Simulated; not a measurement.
# PtSe2 monolayer (1T): optical mode 5 Eu to Au single part against strain, fitted and tested on a withheld row

System: PtSe2 monolayer (1T), 1 Pt and 2 Se in the cell.

Method: DFT PBE, scalar-relativistic, plane waves, PAW; PAW set soft_1. Settings shared by all rows: cutoff 420 eV. The width is clamped, so the contraction across the strain that a free sheet shows is left out. These are harmonic frequencies at zero temperature: anharmonic shifts, linewidths and thermal expansion are left out. Spin-orbit coupling is left out, which can matter for the heavy elements here. The starting cell was built on a prototype and not taken from a measurement. Only the zone centre was solved, so an instability at another wavevector cannot show here. In a sheet the LO-TO splitting vanishes at the zone centre, so no such term is missing here.

Optical modes are counted from below at rest and tracked from member to member by their patterns, and modes that stay within 0.3 cm⁻¹ of each other stand once; the cell is clamped and the atoms are relaxed.

The table, with one value held back:

```csv
strain (%),optical mode 5 Eu to Au single part (cm⁻¹)
-3,?
-2,216.92
-1,215.53
0,214.00
1,212.34
2,210.57
3,208.70
4,206.72
5,204.66
```

Q: What optical mode 5 Eu to Au single part should the row at strain = -3 % hold? Fit a suitable law to the other rows.

**Law.** A mode that keeps its pattern shifts smoothly with strain, linearly at first; a cubic holds the slope and its change. In symbols, ω = c0 + c1 x + c2 x² + c3 x³, x in %, with optical mode 5 Eu to Au single part in cm⁻¹.

**Fit.** Least squares on 8 rows gives c0 = 213.998, c1 = -1.5937, c2 = -0.062868 and c3 = 0.0016162.

```csv
strain (%),computed,fit,computed − fit
-2,216.92,216.921,-0.001
-1,215.53,215.527,0.003
0,214.00,213.998,0.002
1,212.34,212.343,-0.003
2,210.57,210.572,-0.002
3,208.70,208.695,0.005
4,206.72,206.721,-0.001
5,204.66,204.660,0.000
```

At zero strain the mode shifts by -1.59 cm⁻¹, or -0.745 %, for each percent of strain.

**Prediction.** At strain = -3 % the law predicts 218.170 cm⁻¹. The computed value is 218.17 cm⁻¹, within one unit of its last digit of the prediction. The row lies beyond the fitted rows, so this is an extrapolation. The miss is of the size of the rounding of the printed values.

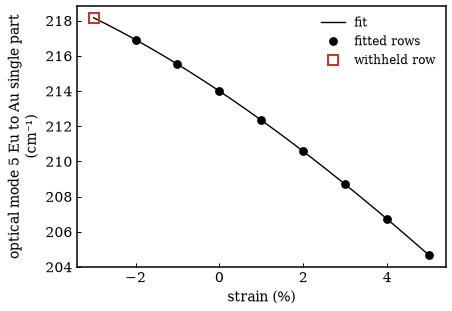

The rows, the fitted law and the withheld row.

Measured cost of this study's runs, whether or not they are used above (PBE, PtSe2, 3 atoms, cutoff 420 eV), all on 4 threads of Arm Neoverse V2, shared host:

| run | k-mesh | runs | wall time |
| --- | --- | --- | --- |
| cell relaxation | 6×6×1 | 1 | 7.7 s |
| cell relaxation | 9×9×1 | 2 | 9.1 to 11 s each |
| DFPT phonons | 9×9×1 | 9 | 53 to 78 s each |
| relaxation of atoms | 9×9×1 | 8 | 15 to 19 s each |

[Logs are printed without paths, hosts, clocks, repeated set-up lines and the standing remarks that a program may print on its own settings, such as how far it seeks lower states.]

[Hosts, paths, dates, database ids (printed as entryN), source tags and the programs' standing remarks are cut or masked in the printed files.]
